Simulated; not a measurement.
System: C6H10Cl2Ge.

Input file:

```
crystal:
  periodic: [false, false, false]
  atoms:
    - {symbol: C, position_ang: [-2.845374, -0.230885, -1.402983]}
    - {symbol: C, position_ang: [-1.687595, -0.716633, -0.972572]}
    - {symbol: C, position_ang: [-1.334833, -0.940220, 0.454327]}
    - {symbol: Ge, position_ang: [-0.299457, 0.568195, 1.149247]}
    - {symbol: Cl, position_ang: [-1.651377, 2.221789, 1.449420]}
    - {symbol: Cl, position_ang: [0.469884, 0.025958, 3.089981]}
    - {symbol: C, position_ang: [1.200399, 1.190205, 0.056616]}
    - {symbol: C, position_ang: [2.035907, 0.041553, -0.382689]}
    - {symbol: C, position_ang: [3.149893, -0.361781, 0.215671]}
    - {symbol: H, position_ang: [-3.030253, -0.070072, -2.458064]}
    - {symbol: H, position_ang: [-3.645747, 0.022457, -0.715272]}
    - {symbol: H, position_ang: [-0.913562, -0.949253, -1.701135]}
    - {symbol: H, position_ang: [-0.718391, -1.830945, 0.596254]}
    - {symbol: H, position_ang: [-2.217638, -1.022606, 1.090866]}
    - {symbol: H, position_ang: [0.766308, 1.735291, -0.784807]}
    - {symbol: H, position_ang: [1.757935, 1.894022, 0.677182]}
    - {symbol: H, position_ang: [1.673855, -0.513839, -1.245545]}
    - {symbol: H, position_ang: [3.700413, -1.222961, -0.142878]}
    - {symbol: H, position_ang: [3.547933, 0.155125, 1.082881]}
basis:
  gaussian: {orbitals: def2-TZVPP}
hamiltonian: {xc: pbe0, dispersion: d4}
output: {orbitals: {seedname: orbitals}}
```

Command:

```sh
dft run in.yaml --threads 4 --pin off --events-out ev --progress --plain --max-ram 46080MiB --backend cuda --devices 0, --max-vram 37GiB
```

Geometry: PBE0-D4/def2-TZVP.

These are results of RKS PBE0-D4/def2-TZVPP, not measurements.

Question: What can the converged electron density and electron localisation function tell about the bonding?

Answer: C–C (1.33 Å): ρ is about 2.4 e/Å³ halfway; the ELF peaks at about 0.90 between the atoms (a multiple bond).
C–H (1.08 Å): ρ at the midpoint is about 2.1 e/Å³; the ELF climbs to about 1 towards the hydrogen, as it does in any bond to H; a covalent bond by its length.
C–C (1.49 Å): ρ is about 1.8 e/Å³ halfway; the ELF peaks at about 0.95 between the atoms: a shared electron pair.

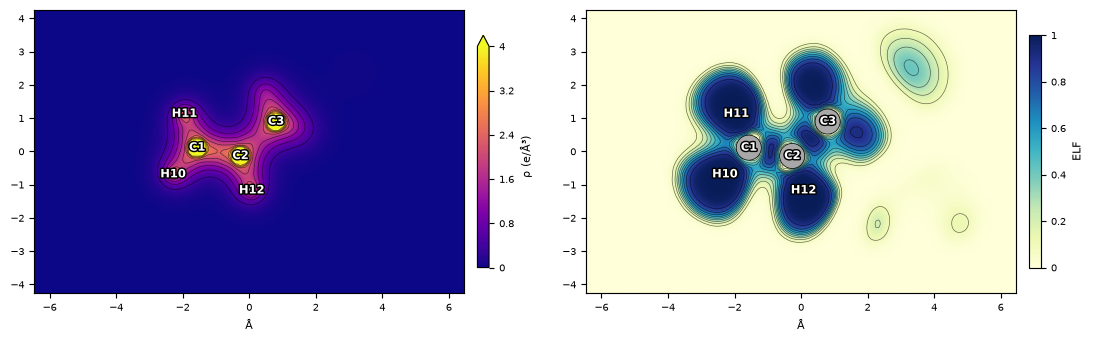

Computed electron density and electron localisation function on the plane of atoms C2, C1 and H11, in this order. Grey discs cover the atomic cores in the ELF map. 

Timing: the PBE0-D4/def2-TZVPP single point behind this (19 atoms in its input) needed 2.7 s on one NVIDIA H100 GPU, with 4 threads of AMD EPYC 7R13. The host and GPU were shared, and the program was a development build.
